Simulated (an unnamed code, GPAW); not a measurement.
# Geometry or basis: what sets the conductance of an Ir chain with an Ag atom bridging one bond, part 2 of 4

Wanted: T(E) of an Ir chain with an Ag atom bridging one bond at a relaxed geometry in two programs, beside the unrelaxed structure.

GPAW 26.7.0 and the unnamed code; unnamed-code plane waves; relaxation of the junction with the lead ends held (the session's first sound run).

So far. Step 2 (Relaxation): The relaxation lowered the energy of the cell by 0.652 eV.

## (3) Plane-wave reference (PBE)

Plane waves give the reference curve, free of the bias of atom-centred orbitals.

This step: unnamed-code plane waves; Landauer transmission by layers, zero bias (unnamed code).

input.yaml

```yaml
crystal:
  lattice:
    - [9.0, 0.0, 0.0]
    - [0.0, 9.0, 0.0]
    - [0.0, 0.0, 37.0]
  atoms:
    - { symbol: Ir, position: [0.5, 0.5, 0.0310810811] }
    - { symbol: Ir, position: [0.5, 0.5, 0.0932432432] }
    - { symbol: Ir, position: [0.5, 0.5, 0.1554054054] }
    - { symbol: Ir, position: [0.5, 0.5, 0.2175675676] }
    - { symbol: Ir, position: [0.5, 0.5, 0.2797297297] }
    - { symbol: Ir, position: [0.5, 0.5, 0.3418918919] }
    - { symbol: Ir, position: [0.5178051443, 0.4484294556, 0.4058144075] }
    - { symbol: Ir, position: [0.5006659547, 0.5352768549, 0.4669138725] }
    - { symbol: Ag, position: [0.7621408232, 0.5254140107, 0.4996798151] }
    - { symbol: Ir, position: [0.5080789769, 0.4670974681, 0.5330691225] }
    - { symbol: Ir, position: [0.5055723515, 0.554680075, 0.5942261056] }
    - { symbol: Ir, position: [0.5, 0.5, 0.6581081081] }
    - { symbol: Ir, position: [0.5, 0.5, 0.7202702703] }
    - { symbol: Ir, position: [0.5, 0.5, 0.7824324324] }
    - { symbol: Ir, position: [0.5, 0.5, 0.8445945946] }
    - { symbol: Ir, position: [0.5, 0.5, 0.9067567568] }
    - { symbol: Ir, position: [0.5, 0.5, 0.9689189189] }
kpoints:
  mp_grid: { grid: [1, 1, 2] }
hamiltonian:
  xc: pbe
scf:
  occupations: { method: fermi_dirac, width: 0.1 }
output:
  transmission:
    leads: [[0, 1]]
    e_range: [-2, 2]
    de: 0.025
    kmesh: [1, 1]
    reduced_basis: true
  write_potential: true
  write_density: true
  volumetric_format: npy
  elf: true
```

The run is started by

```
$ dft run input.yaml --threads 4 --pin off --max-ram 8192MiB --backend cpu --events-out ev --progress --plain --runs-dir out
```

Numbers of over 12 decimals in the logs are rounded to 6 here.

The program printed:

```text
[...]
Crystal: 17 atoms, lattice volume = 2997.000 Å³
Basis set: ecut = 420 eV, 58559 PW (Γ)
Bands: 175, of which v1, the nominal top of the filled ones, is band 146 counted from 1 (145 counted from 0)
Symmetry: 1 space group operations
[...]
k-points: 2
[...]
SCF iter   1: F=—  HF=-198495.078386 eV  |F-HF|=—  |Δ(HF+E_count)|=         —  Δρ=1.28e-2  dr2=5.80e1  ethr=1.77e-3  ⟨swp⟩=6.5  Hψ=1286  notcnv=0  defer=3
[...]
SCF iter  11: F=-198494.626773 eV  HF=-198494.626773 eV  |F-HF|=4.91e-8  |Δ(HF+E_count)|=   1.93e-8  Δρ=1.12e-6  dr2=6.84e-8  ethr=3.44e-11  ⟨swp⟩=15.0  Hψ=999  notcnv=0
SCF 1 converged in 11 iterations: F = -198494.626773 eV  dr2 = 6.84e-8
[...]
transmission: 46 of 276 steps passed
transmission: 92 of 276 steps passed
[...]
transmission: 276 of 276 steps passed
WARN: The output density's exchange-correlation potential varies sharply where the density is thin. Do not read a vacuum level from v_tot or v_xc, or from such a field of the output density. On a cell that repeats whose density bears no net charge and no dipole along the vacuum's axis use v_es (v_loc + v_h of the components); under efield.dipole_correction with no amplitude use v_es + v_field, which holds any externa [...]
SCF converged after 11 iterations
Free energy (F): -198494.626773 eV
[...]
Internal energy: -198493.011622 eV  (E = F + TS)
E sigma→0 (E₀):  -198493.819198 eV
Entropy (-TS):   -1.615151 eV (-95.009 meV/atom)
Fermi energy:    -3.158713 eV
[...]
--- Band table (eV) ---
  k-point 0: bands = [... 142 lower, -3.2125, -3.2030, -3.1865, -3.1408, -3.1317, -3.1139, -3.0975, -3.0017, ... 25 higher]
  k-point 1: bands = [... 142 lower, -3.2675, -3.2428, -3.2057, -3.1933, -3.1452, -3.1380, -3.1208, -3.0906, ... 25 higher]
--- Transmission ---
  basis      : 717 plane waves across, 46 finite elements along
  points     : 1, standing for a mesh of 1 x 1
  filling    : by the input's occupations and mesh, since the crystals that have channels conduct as metals do. If one of these is a semiconductor, that mesh has misplaced its level
  energies   : 161 from -2.000000 to 2.000000 eV about the Fermi level, 0.025000 eV apart; the leads are filled to 0.000000 eV, and channels, transmission and decay are at 0.000000 eV
  crystal 0  : Ir1, at the sites [0, 1], period 2.3000 Å, over 27.60 Å; its Hamiltonian steps by up to 4.8 meV
    offset         : up to 0.0000 Å between an atom of the period and one for which it stands
    filled         : 8.0 meV over the level at which it is neutral
    channels       : 6.000000e0 a spin
    conductance    : 5.5302e14 S/m² at 300 K; may be off by some 0.0 % by where its bands' edges are placed, 0.9 % from the distance to neutral
  junction   : crystal 0 to crystal 0, 0.70 to 35.40 Å
    transmission   : 3.218253e0 a spin
    error estimate : 1.690591e-3 a spin from the reduction of the transverse basis, at the most 5.732781e-3 at -0.975000 eV
    conductance    : 3.0179e14 S/m² at 300 K (3.0113e14 on every other energy)
    error estimate : 0.2 % from the energy spacing and 0.0 % from band edges of the leads and from resonances (wavevectors taken as independent; lower de), 0.1 % from the reduction of the transverse basis, 1.2 % from the steps of its leads' Hamiltonians or their offsets (lay more layers), 1.0 % from the distance to neutral
    resistance     : 1.5053e-3 Ω µm² beyond half of each lead's own
```

Wall time 78 s (4 threads of Intel Xeon Platinum 8375C at 2.90GHz (Ice Lake), shared host); peak memory 4.8 GiB.

In the SCF lines HF is the Harris–Foulkes energy and dr2 the Hartree energy of the density residual, in eV; the loop may stop once dr2 is under the threshold and the program's other checks hold. Hψ counts applications of the Hamiltonian.

Numbers from this step:

```
lead level                                              : 0 eV from the Fermi level
transmission at the Fermi level (one spin)              : 3.218
open channels of the lead at the Fermi level (one spin) : 6
step of the potential along the lead                    : 4.8 meV
offset of the lead                                      : 0 Å
filling of the lead less its bulk value, in size        : 8 meV
conductance                                             : 3.155 G₀
```

One spin. The transmission, zone mean by energy, zero at the Fermi level:

| energy (eV) | transmission, zone mean |
| --- | --- |
| -2.000 | 1.71 |
| -1.800 | 2.15 |
| -1.600 | 2.43 |
| -1.400 | 2.82 |
| -1.200 | 3.17 |
| -1.000 | 3.97 |
| -0.800 | 4.84 |
| -0.650 | 5.07 |
| -0.600 | 5.03 |
| -0.400 | 4.35 |
| -0.200 | 3.63 |
| 0.000 | 3.22 |
| 0.200 | 2.21 |
| 0.400 | 2.12 |
| 0.600 | 2.00 |
| 0.800 | 1.72 |
| 1.000 | 1.60 |
| 1.200 | 1.69 |
| 1.400 | 1.24 |
| 1.600 | 1.01 |
| 1.800 | 1.00 |
| 2.000 | 1.00 |

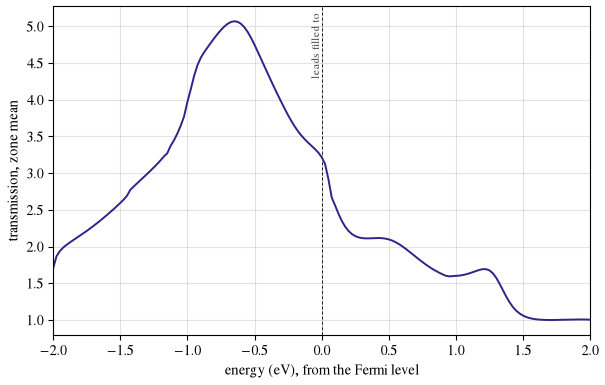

Transmission, zone mean against energy.

One spin. The open channels, zone mean by energy, zero at the Fermi level:

| energy (eV) | open channels, zone mean |
| --- | --- |
| -2.000 | 3 |
| -1.500 | 4 |
| -1.000 | 6 |
| -0.500 | 6 |
| 0.000 | 6 |
| 0.500 | 4 |
| 1.000 | 3 |
| 1.500 | 3 |
| 2.000 | 3 |

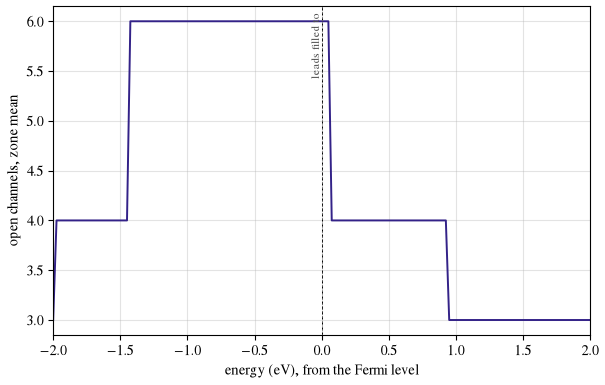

Open channels, zone mean, plotted against energy.

Crystal 0, spin -, k parallel (0, 0); distinct values, listed up to 1.5 1/Å. The Im kz of the slowest decaying states by energy, zero at the Fermi level:

| energy (eV) | decay 1 (Å⁻¹) | decay 2 (Å⁻¹) | decay 3 (Å⁻¹) | decay 4 (Å⁻¹) |
| --- | --- | --- | --- | --- |
| -2.000 | 0.0488 | 0.549 | 0.550 | 1.33 |
| -1.500 | 0.185 | 0.186 | 1.28 | 1.28 |
| -1.000 | 1.23 | 1.23 | 1.29 | 1.41 |
| -0.500 | 1.18 | 1.18 | 1.24 | 1.36 |
| 0.000 | 1.12 | 1.12 | 1.18 | 1.31 |
| 0.500 | 0.413 | 0.413 | 1.06 | 1.06 |
| 1.000 | 0.0955 | 0.567 | 0.567 | 1.00 |
| 1.500 | 0.282 | 0.665 | 0.936 | 0.936 |
| 2.000 | 0.370 | 0.735 | 0.735 | 0.870 |

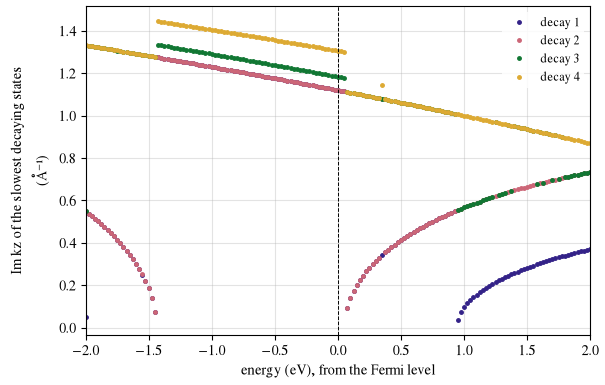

Im kz of the slowest decaying states against energy.

Crystal 0, spin -, k parallel (0, 0). Re kz of states that move upwards against energy, zero at the Fermi level:

| energy (eV) | channel 1 (Å⁻¹) | channel 2 (Å⁻¹) | channel 3 (Å⁻¹) | channel 4 (Å⁻¹) | channel 5 (Å⁻¹) | channel 6 (Å⁻¹) |
| --- | --- | --- | --- | --- | --- | --- |
| -2.0000 | -0.681 | -0.680 | 0.708 | - | - | - |
| -1.7500 | -0.640 | -0.640 | 0.289 | 0.729 | - | - |
| -1.5000 | -0.601 | -0.600 | 0.413 | 0.750 | - | - |
| -1.2500 | -0.562 | -0.562 | 0.339 | 0.339 | 0.509 | 0.772 |
| -1.0000 | -0.525 | -0.525 | 0.528 | 0.529 | 0.590 | 0.796 |
| -0.7500 | -0.488 | -0.488 | 0.661 | 0.682 | 0.682 | 0.823 |
| -0.5000 | -0.452 | -0.452 | 0.721 | 0.828 | 0.828 | 0.855 |
| -0.2500 | -0.416 | -0.415 | 0.769 | 0.898 | 0.985 | 0.985 |
| 0.0000 | -0.380 | -0.380 | 0.806 | 0.951 | 1.21 | 1.21 |
| 0.2500 | -0.344 | -0.344 | 0.835 | 1.01 | - | - |
| 0.5000 | -0.308 | -0.307 | 0.859 | 1.09 | - | - |
| 0.7500 | -0.271 | -0.271 | 0.881 | 1.19 | - | - |
| 1.0000 | -0.233 | -0.233 | 0.902 | - | - | - |
| 1.2500 | -0.194 | -0.194 | 0.922 | - | - | - |
| 1.5000 | -0.153 | -0.153 | 0.941 | - | - | - |
| 1.7500 | -0.108 | -0.108 | 0.960 | - | - | - |
| 2.0000 | -0.0502 | -0.0496 | 0.979 | - | - | - |

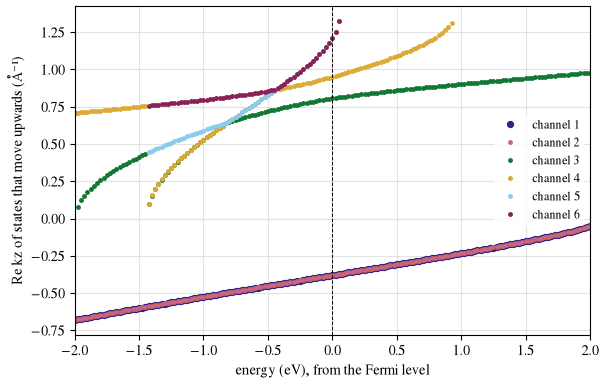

Re kz of states that move upwards, plotted against energy.

The electrostatic potential energy of an electron (with the applied field's), less the Fermi level, planar mean oscillates, so the rows of the table below give means over windows of 2.29 Å about each position, cut where the curve ends. Its first 14 maxima inside the range that stand out by 2 % of the span (Å: eV): 2.4: 5.27, 4.6: 5.27, 7.0: 5.25, 9.2: 5.24, 11.5: 5.20, 13.8: 5.10, 16.1: 4.74, 18.6: 3.07, 20.9: 4.74, 23.2: 5.10, 25.5: 5.20, 27.8: 5.24, 30.0: 5.25, 32.4: 5.27. Its first 14 minima: 1.2: 3.45, 3.4: 3.45, 5.8: 3.44, 8.0: 3.43, 10.4: 3.39, 12.7: 3.33, 15.1: 3.16, 17.5: 2.57, 19.5: 2.59, 21.9: 3.16, 24.3: 3.33, 26.6: 3.39, 29.0: 3.44, 31.2: 3.44.

Table of electrostatic potential energy of an electron (with the applied field's), less the Fermi level, planar mean by z; means over each step:

| z (Å) | electrostatic potential energy of an electron (with the applied field's), less the Fermi level, planar mean (eV) |
| --- | --- |
| 1.15 | 4.35 |
| 3.44 | 4.35 |
| 5.72 | 4.34 |
| 8.02 | 4.33 |
| 10.30 | 4.29 |
| 12.59 | 4.22 |
| 14.88 | 4.05 |
| 17.18 | 3.32 |
| 19.46 | 3.09 |
| 21.75 | 3.99 |
| 24.04 | 4.21 |
| 26.34 | 4.29 |
| 28.62 | 4.33 |
| 30.91 | 4.34 |
| 33.21 | 4.35 |
| 35.50 | 4.35 |

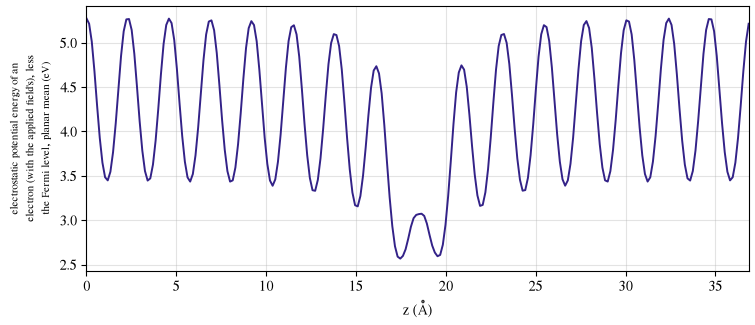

Electrostatic potential energy of an electron (with the applied field's), less the Fermi level, planar mean against z.

The valence density, planar mean oscillates, so the rows of the table below give means over windows of 2.29 Å about each position, cut where the curve ends. Its first 14 maxima inside the range that stand out by 2 % of the span (Å: e/Å³): 1.2: 0.179, 3.4: 0.179, 5.8: 0.179, 8.0: 0.178, 10.4: 0.180, 12.6: 0.178, 14.9: 0.178, 17.3: 0.186, 18.5: 0.256, 19.7: 0.186, 22.1: 0.178, 24.4: 0.178, 26.6: 0.180, 29.0: 0.178. Its first 14 minima: 2.4: 0.0282, 4.6: 0.0277, 7.0: 0.0279, 9.2: 0.0278, 11.5: 0.0281, 13.8: 0.0254, 16.1: 0.0284, 17.9: 0.139, 19.1: 0.132, 20.9: 0.0284, 23.2: 0.0254, 25.5: 0.0281, 27.8: 0.0278, 30.0: 0.0279.

Table of valence density, planar mean by z; means over each step:

| z (Å) | valence density, planar mean (e/Å³) |
| --- | --- |
| 1.15 | 0.0915 |
| 3.44 | 0.0915 |
| 5.72 | 0.0915 |
| 8.02 | 0.0916 |
| 10.30 | 0.0915 |
| 12.59 | 0.0913 |
| 14.88 | 0.0915 |
| 17.18 | 0.126 |
| 19.46 | 0.157 |
| 21.75 | 0.0921 |
| 24.04 | 0.0907 |
| 26.34 | 0.0914 |
| 28.62 | 0.0916 |
| 30.91 | 0.0914 |
| 33.21 | 0.0915 |
| 35.50 | 0.0914 |

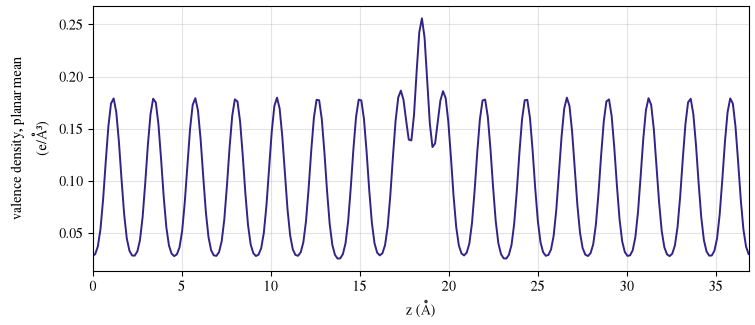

Valence density, planar mean, plotted against z.

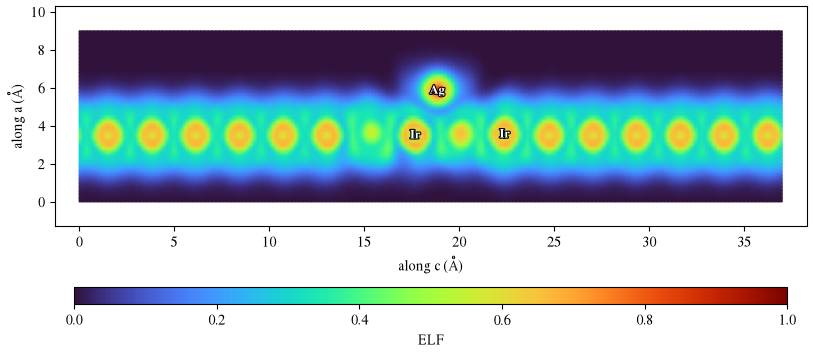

ELF in the ca plane at fractional y = 0.535, with atoms of Ir and Ag within 0.2 Å of it. It is the smooth field of the valence electrons, not physical close to the nuclei.

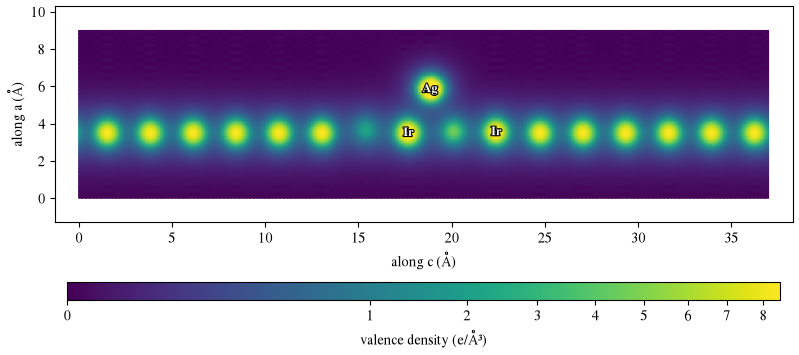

Valence density in the ca plane at fractional y = 0.535, with atoms of Ir and Ag within 0.2 Å of it. It is the smooth field of the valence electrons, not physical close to the nuclei. The colour scale is stretched toward low values.

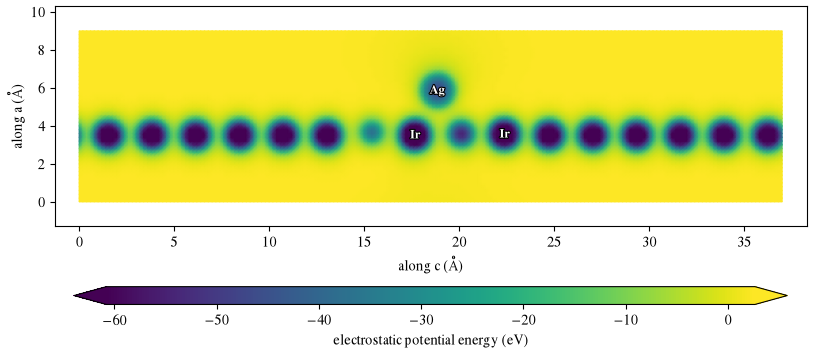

Electrostatic potential energy in the ca plane at fractional y = 0.535, with atoms of Ir and Ag within 0.2 Å of it. With pseudopotentials it is smooth inside the atoms' cores, unlike the true potential.

T at the Fermi level is 3.22 of 6 open channels a spin, without spin-orbit coupling, which is large for these atoms.

(Part 2 of 4 ends here.)

[Logs are printed without paths, hosts, clocks, repeated set-up lines and the standing remarks that a program may print on its own settings, such as how far it seeks lower states.]

[Hosts, paths, dates, database ids (printed as entryN), source tags and the programs' standing remarks are cut or masked in the printed files.]
